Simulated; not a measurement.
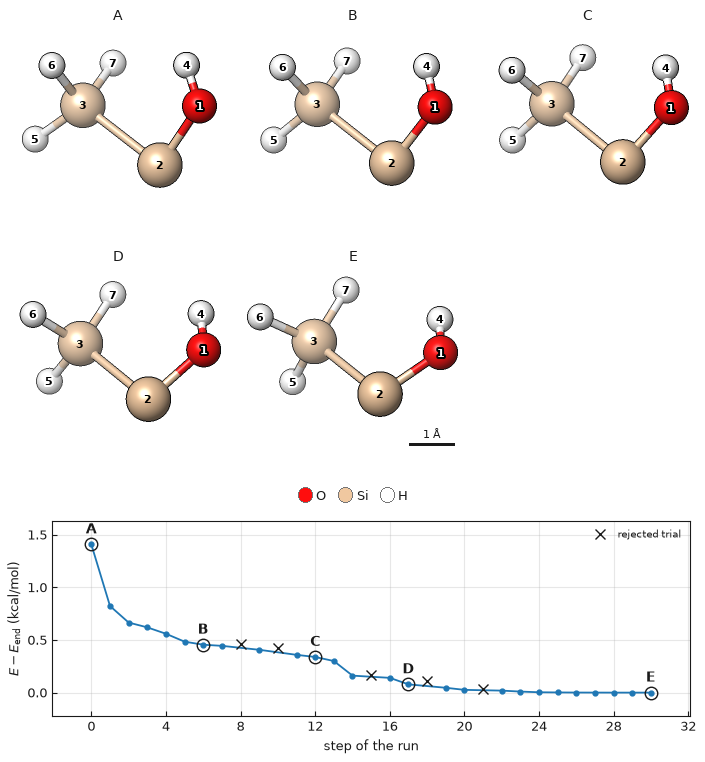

Frames of a relaxation of Si2H4O, marked on the history of the run. The picture is a ball-and-stick view, seen at a tilt.

Method: RKS PBE0-D4/def2-TZVP. (force threshold 0.005 eV/Å; at most 200 steps)

What happens along the run?

After 25 accepted moves (30 points after the start) the energy has fallen by 1.41 kcal/mol. The largest force component goes from 0.99 to 0.0029 eV/Å. The line search rejected the trial steps at points 8, 10, 15, 18, 21 of the run, counted from 0. The forces were under the threshold at step 19 (counted from 0), but the run went on from there. H4 moves most after the best rigid fit: 0.81 Å. Largest moves by element: H 0.81 Å, Si 0.71 Å, O 0.29 Å. Among the contacts that change: O1–Si2 1.693 → 1.654 Å, Si3–H6 1.517 → 1.493 Å, Si2–Si3 2.467 → 2.447 Å, Si3–H7 1.517 → 1.499 Å. Bond angles that change, for instance: Si2–Si3–H5 117.1° → 111.8°, Si2–Si3–H6 108.8° → 111.7°, O1–Si2–Si3 96.0° → 98.2°. Among other motions, groups turn about Si2–Si3 by about 60°. Cost: 62 s on 2 threads of Arm Neoverse V1, on a shared host. From step 0 to 6: H4 moves most (0.14 Å), energy −0.95 kcal/mol. From step 6 to 12: H4 moves most (0.18 Å), energy −0.12 kcal/mol. From step 12 to 17: H4 moves most (0.27 Å), energy −0.26 kcal/mol. From step 17 to 30: H4 moves most (0.23 Å), energy −0.08 kcal/mol.
